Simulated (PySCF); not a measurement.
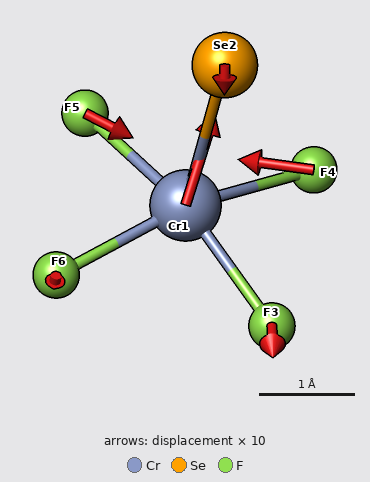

A relaxation of CrSeF$_{4}$. The starting structure is drawn; red arrows show the displacements, magnified 10 times. The two geometries are superimposed by the best rigid fit.

A ball-and-stick model, seen from a free direction.

The start comes from GFN2-xTB. Its atoms were then displaced at random by about 0.03 Å.

Method: PySCF 2.14.0, density-fitted response routines, PBE0-D3(BJ)/def2-SVP geometry optimisation, gas phase. 

### What happened in the run?

After 10 geometry steps the energy has fallen by 54.1 kJ/mol. The atom that moves furthest after the best rigid fit is Cr1 (0.10 Å). Largest moves by element: Cr 0.10 Å, F 0.08 Å, Se 0.03 Å. Near-neighbour distances that change, for instance: Cr1–F3 1.609 → 1.712 Å, Cr1–Se2 2.169 → 2.070 Å, Cr1–F4 1.805 → 1.711 Å, Cr1–F6 1.634 → 1.711 Å. Among the angles between lasting bonds that change: F4–Cr1–F6 157.1° → 151.0°, F3–Cr1–F6 92.2° → 86.4°, Se2–Cr1–F4 99.3° → 104.5°.

Time and hardware: the PBE0-D3(BJ)/def2-SVP geometry optimisation behind this (6 atoms in its input) needed 3.4 min of wall time on one thread of AMD EPYC, with a peak memory of 0.49 GiB. The host was shared with other jobs, which can slow a run.
